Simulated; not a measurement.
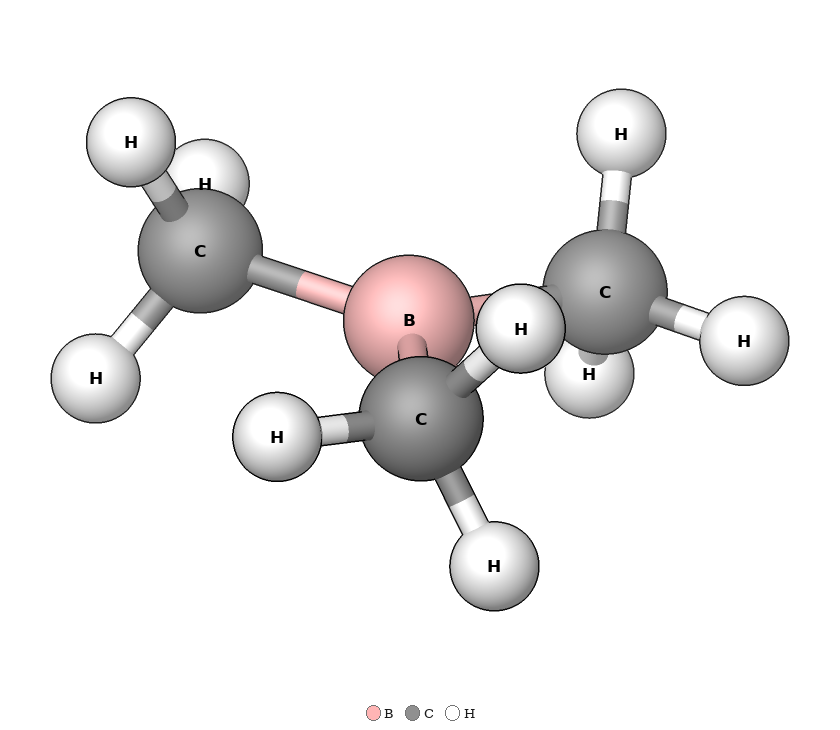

The computed geometry is a stationary point of PBE0-D4/def2-TZVP, a saddle point of order 2. Level of theory: RKS PBE0-D4/def2-TZVPP.

Predict the main results.

The species is C₃H₉B.
- HOMO energy (Kohn–Sham orbital): −8.50 eV
- LUMO energy (Kohn–Sham orbital): −0.14 eV
- HOMO–LUMO gap: 8.36 eV

Run time: the PBE0-D4/def2-TZVPP run behind this (13 atoms in its input) needed 1.8 s (wall time) on 4 threads of AMD EPYC 7R13. The host was shared with other jobs. The program was a development build.
